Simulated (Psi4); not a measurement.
Single-point calculation, with input and output: MgHSCl

MgHSCl, multiplicity 3, SMILES [SH][Mg][Cl], computed with TPSS/cc-pVDZ, UKS (Psi4 1.11).

The geometry is that of the parent species in another charge or spin state. The geometry comes from this level: PBE0-D4/def2-TZVP.

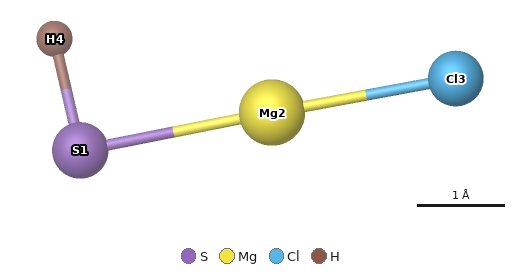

Fig. 1: The input geometry (ball-and-stick view, seen on its broad side; atoms are numbered from 1 in the order of the input). Sticks mark near contacts. Bond lengths as drawn: Cl–Mg 2.18 Å, H–S 1.35 Å and Mg–S 2.28 Å.

### Input file (calc.py)
```python
import psi4

psi4.set_memory(1600000000)
psi4.set_num_threads(1)
psi4.core.set_output_file('clhmgs.out', False)

geom = psi4.geometry("""
0 3
S     -0.319800     1.572300    -0.514300
Mg    -0.241400    -0.656200    -0.055400
Cl    -0.189400    -2.791200     0.368500
H      0.806300     1.814800     0.180700
symmetry c1
""")

psi4.set_options({
    'basis': 'cc-pVDZ',
    'reference': 'uks',
    'puream': True,
    'scf_type': 'pk',
    'dft_radial_points': 50,
    'dft_spherical_points': 194,
    'maxiter': 150,
})

result = psi4.energy('tpss')
print(f'total energy {result:.8f} hartree = {result * 27.211386:.5f} eV')
for k, v in sorted(psi4.core.scalar_variables().items()):
    print(f'{k:45s} {v:18.10f}')
```

Run on 1 thread of Intel Xeon (Sapphire Rapids), 16 GiB of memory available, shared host.

Command:
```bash
python calc.py
```

### What the program printed
```
=> Loading Basis Set <=

    Name: CC-PVDZ
    Role: ORBITAL
    Keyword: BASIS

         ---------------------------------------------------------
                                   SCF
                              UKS Reference
                        1 Threads,   1525 MiB Core
         ---------------------------------------------------------

  ==> Geometry <==

    Molecular point group: c1
    Full point group: C1

    Geometry (in Angstrom), charge = 0, multiplicity = 3:

       Center              X                  Y                   Z               Mass
    ------------   -----------------  -----------------  -----------------  -----------------
         S           -0.082399272121     2.238489843815    -0.463134141523    31.972071174400
         MG          -0.003999272121     0.009989843815    -0.004234141523    23.985041697000
         CL           0.048000727879    -2.125010156185     0.419665858477    34.968852682000
         H            1.043700727879     2.480989843815     0.231865858477     1.007825032230

  Running in c1 symmetry.

  Rotational constants: A =      9.56293  B =      0.05002  C =      0.04976 [cm^-1]
  Rotational constants: A = 286689.52355  B =   1499.53154  C =   1491.72905 [MHz]
  Nuclear repulsion =  137.084831854786188

  Charge       = 0
  Multiplicity = 3
  Electrons    = 46
  Nalpha       = 24
  Nbeta        = 22

  ==> Algorithm <==

  SCF Algorithm Type is PK.
  DIIS enabled.
  MOM disabled.
  Fractional occupation disabled.
  Guess Type is SAD.
  Energy threshold   = 1.00e-06
  Density threshold  = 1.00e-06
  Integral threshold = 1.00e-12

  ==> Primary Basis <==

  Basis Set: CC-PVDZ
    Blend: CC-PVDZ
    Number of shells: 27
    Number of basis functions: 59
    Number of Cartesian functions: 62
    Spherical Harmonics?: true
    Max angular momentum: 2

  ==> DFT Potential <==

   => LibXC <=

    Version 7.1.2

   => Composite Functional: TPSS <=

    TPSS Meta-GGA XC Functional

    Deriv               =              1
    GGA                 =           TRUE
    Meta                =           TRUE

    Exchange Hybrid     =          FALSE
    MP2 Hybrid          =          FALSE

   => Exchange Functionals <=

    1.0000   XC_MGGA_X_TPSS

   => Correlation Functionals <=

    1.0000   XC_MGGA_C_TPSS

   => LibXC Density Thresholds  <==

    XC_MGGA_C_TPSS:  1.00E-15
    XC_MGGA_X_TPSS:  1.00E-15

   => Molecular Quadrature <=

    Radial Scheme          =       TREUTLER
    Pruning Scheme         =           NONE
    Nuclear Scheme         =       TREUTLER

    Blocking Scheme        =         OCTREE
    BS radius alpha        =              1
    Pruning alpha          =              1
    Radial Points          =             50
    Spherical Points       =            194
    Total Points           =          37651
    Total Blocks           =            357
    Max Points             =            256
    Max Functions          =             59
    Weights Tolerance      =       1.00E-15

  ==> Integral Setup <==

  Using in-core PK algorithm.
   Calculation information:
      Number of atoms:                   4
      Number of AO shells:              27
      Number of primitives:            160
      Number of atomic orbitals:        62
      Number of basis functions:        59

      Integral cutoff                 1.00e-12
      Number of threads:                 1

  Performing in-core PK
  Using 3134670 doubles for integral storage.
  We computed 64638 shell quartets total.
  Whereas there are 71631 unique shell quartets.

  ==> DiskJK: Disk-Based J/K Matrices <==

    J tasked:                  Yes
    K tasked:                   No
    wK tasked:                  No
    Memory [MiB]:             1009
    Schwarz Cutoff:          1E-12

  Cached 100.0% of DFT collocation blocks in 0.131 [GiB].

  Minimum eigenvalue in the overlap matrix is 1.1650956413E-02.
  Reciprocal condition number of the overlap matrix is 2.9612186376E-03.
    Using symmetric orthogonalization.

  ==> Pre-Iterations <==

  SCF Guess: Superposition of Atomic Densities via on-the-fly atomic UHF (no occupation information).

   -------------------------
    Irrep   Nso     Nmo
   -------------------------
     A         59      59
   -------------------------
    Total      59      59
   -------------------------

  ==> Iterations <==

                        Total Energy        Delta E     RMS |[F,P]|

   @UKS iter SAD: -1058.89498714120441   -1.05889e+03   0.00000e+00
   @UKS iter   1: -1058.98559581975746   -9.06087e-02   6.61919e-03 DIIS/ADIIS
   @UKS iter   2: -1058.07086607903148    9.14730e-01   1.77601e-02 DIIS/ADIIS
   @UKS iter   3: -1059.05297432936413   -9.82108e-01   3.65502e-03 DIIS/ADIIS
   @UKS iter   4: -1058.86799280878040    1.84982e-01   6.87931e-03 DIIS/ADIIS
   @UKS iter   5: -1059.08741916000599   -2.19426e-01   1.47387e-03 DIIS/ADIIS
   @UKS iter   6: -1059.00957755845820    7.78416e-02   4.31977e-03 DIIS/ADIIS
   @UKS iter   7: -1059.09637002344493   -8.67925e-02   7.21239e-04 DIIS/ADIIS
   @UKS iter   8: -1059.09292816845596    3.44185e-03   1.15405e-03 DIIS/ADIIS
   @UKS iter   9: -1059.09247825800594    4.49910e-04   1.20020e-03 DIIS/ADIIS
   @UKS iter  10: -1059.09201864313718    4.59615e-04   1.24528e-03 DIIS/ADIIS
   @UKS iter  11: -1059.09843962205832   -6.42098e-03   1.90244e-04 DIIS/ADIIS
   @UKS iter  12: -1059.09833106735550    1.08555e-04   2.44098e-04 DIIS/ADIIS
   @UKS iter  13: -1059.09859760932477   -2.66542e-04   4.31098e-05 DIIS
   @UKS iter  14: -1059.09860186657193   -4.25725e-06   3.06092e-05 DIIS
   @UKS iter  15: -1059.09860578622215   -3.91965e-06   7.95964e-06 DIIS
   @UKS iter  16: -1059.09860607353812   -2.87316e-07   1.35361e-07 DIIS
  Energy and wave function converged.

  ==> Post-Iterations <==

   Electrons on quadrature grid:
      Nalpha   =   23.9999572962 ; deviation = -4.270e-05
      Nbeta    =   21.9999680624 ; deviation = -3.194e-05
      Ntotal   =   45.9999253586 ; deviation = -7.464e-05

   @Spin Contamination Metric:   2.988292241E-03
   @S^2 Expected:                2.000000000E+00
   @S^2 Observed:                2.002988292E+00
   @S   Expected:                1.000000000E+00
   @S   Observed:                1.000000000E+00

    Orbital Energies [Eh]
    ---------------------

    Alpha Occupied:

       1A   -100.974548     2A    -88.439156     3A    -46.469266
       4A     -9.214494     5A     -7.809659     6A     -6.990580
       7A     -6.987507     8A     -6.985044     9A     -5.793061
      10A     -5.787998    11A     -5.780404    12A     -3.001397
      13A     -1.762667    14A     -1.762651    15A     -1.761439
      16A     -0.738014    17A     -0.729773    18A     -0.429757
      19A     -0.338948    20A     -0.330553    21A     -0.310071
      22A     -0.288524    23A     -0.275661    24A     -0.108739

    Alpha Virtual:

      25A     -0.059753    26A     -0.052187    27A     -0.032632
      28A      0.049214    29A      0.094350    30A      0.112664
      31A      0.116213    32A      0.202938    33A      0.234362
      34A      0.239753    35A      0.240266    36A      0.252783
      37A      0.300291    38A      0.347460    39A      0.431888
      40A      0.445576    41A      0.492867    42A      0.513022
      43A      0.556732    44A      0.580578    45A      0.589124
      46A      0.594714    47A      0.603564    48A      0.700288
      49A      0.710053    50A      0.711449    51A      0.765041
      52A      0.851280    53A      0.858747    54A      0.923715
      55A      1.049941    56A      1.272395    57A      1.360914
      58A      1.383386    59A      1.977984

    Beta Occupied:

       1A   -100.972609     2A    -88.434611     3A    -46.468332
       4A     -9.212756     5A     -7.805143     6A     -6.986376
       7A     -6.985339     8A     -6.984020     9A     -5.785054
      10A     -5.781539    11A     -5.776353    12A     -2.999469
      13A     -1.760429    14A     -1.760375    15A     -1.759981
      16A     -0.718221    17A     -0.707611    18A     -0.418927
      19A     -0.323778    20A     -0.300428    21A     -0.270895
      22A     -0.269869

    Beta Virtual:

      23A     -0.265402    24A     -0.073272    25A     -0.030356
      26A     -0.017012    27A     -0.016273    28A      0.058709
      29A      0.112518    30A      0.136681    31A      0.139166
      32A      0.216059    33A      0.247025    34A      0.262404
      35A      0.290916    36A      0.298811    37A      0.316286
      38A      0.372549    39A      0.470880    40A      0.489304
      41A      0.506791    42A      0.534032    43A      0.577103
      44A      0.596151    45A      0.596633    46A      0.608811
      47A      0.641019    48A      0.719695    49A      0.723936
      50A      0.725264    51A      0.778257    52A      0.864178
      53A      0.879515    54A      0.947352    55A      1.079494
      56A      1.285703    57A      1.378774    58A      1.396189
      59A      1.991852

    Final Occupation by Irrep:
              A
    DOCC [    22 ]
    SOCC [     2 ]
    NA   [    24 ]
    NB   [    22 ]

  @UKS Final Energy: -1059.09860607353812

   => Energetics <=

    Nuclear Repulsion Energy =            137.0848318547861879
    One-Electron Energy =               -1738.5644245463834068
    Two-Electron Energy =                 613.2592513411588016
    DFT Exchange-Correlation Energy =     -70.8782647230997895
    Empirical Dispersion Energy =           0.0000000000000000
    VV10 Nonlocal Energy =                  0.0000000000000000
    Total Energy =                      -1059.0986060735381216

  UHF NO Occupations:
  HONO-2 :   22  A 1.9992359
  HONO-1 :   23  A 1.0000000
  HONO-0 :   24  A 1.0000000
  LUNO+0 :   25  A 0.0007641
  LUNO+1 :   26  A 0.0002774
  LUNO+2 :   27  A 0.0001822
  LUNO+3 :   28  A 0.0001388

Computation Completed

Properties will be evaluated at   0.000000,   0.000000,   0.000000 [a0]

Properties computed using the SCF density matrix

 Multipole Moments:

 ------------------------------------------------------------------------------------
     Multipole            Electronic (a.u.)      Nuclear  (a.u.)        Total (a.u.)
 ------------------------------------------------------------------------------------

 L = 1.  Multiply by 2.5417464519 to convert [e a0] to [Debye]
 Dipole X            :         -0.7969971            0.9322652            0.1352681
 Dipole Y            :         -2.9669610            4.3303694            1.3634084
 Dipole Z            :          0.0182133           -0.1790903           -0.1608770
 Magnitude           :                                                    1.3795149

 ------------------------------------------------------------------------------------

	total time  =         11 seconds =       0.18 minutes
```

### Standard output
```
total energy -1059.09860607 hartree = -28819.54098 eV
CURRENT ENERGY                                  -1059.0986060735
CURRENT REFERENCE ENERGY                        -1059.0986060735
DD SOLVATION ENERGY                                 0.0000000000
DFT FUNCTIONAL TOTAL ENERGY                     -1059.0986060735
DFT TOTAL ENERGY                                -1059.0986060735
DFT VV10 ENERGY                                     0.0000000000
DFT XC ENERGY                                     -70.8782647231
GRID ELECTRONS ALPHA                               23.9999572962
GRID ELECTRONS BETA                                21.9999680624
GRID ELECTRONS TOTAL                               45.9999253586
NUCLEAR REPULSION ENERGY                          137.0848318548
ONE-ELECTRON ENERGY                             -1738.5644245464
PCM POLARIZATION ENERGY                             0.0000000000
PE ENERGY                                           0.0000000000
SCF ITERATION ENERGY                            -1059.0986060735
SCF ITERATIONS                                     16.0000000000
SCF TOTAL ENERGY                                -1059.0986060735
TWO-ELECTRON ENERGY                               613.2592513412
XC GRID RADIAL POINTS                              50.0000000000
XC GRID SPHERICAL POINTS                          194.0000000000
XC GRID TOTAL POINTS                            37651.0000000000
```

### Results in brief

| quantity | value |
| --- | --- |
| outcome | converged |
| total energy | −1059.098606 hartree |
| basis functions | 59 |
| ⟨S²⟩ | 2.003 |
| dipole moment | 3.51 D |
| wall time | 13 s |
| peak memory | 0.51 GiB |
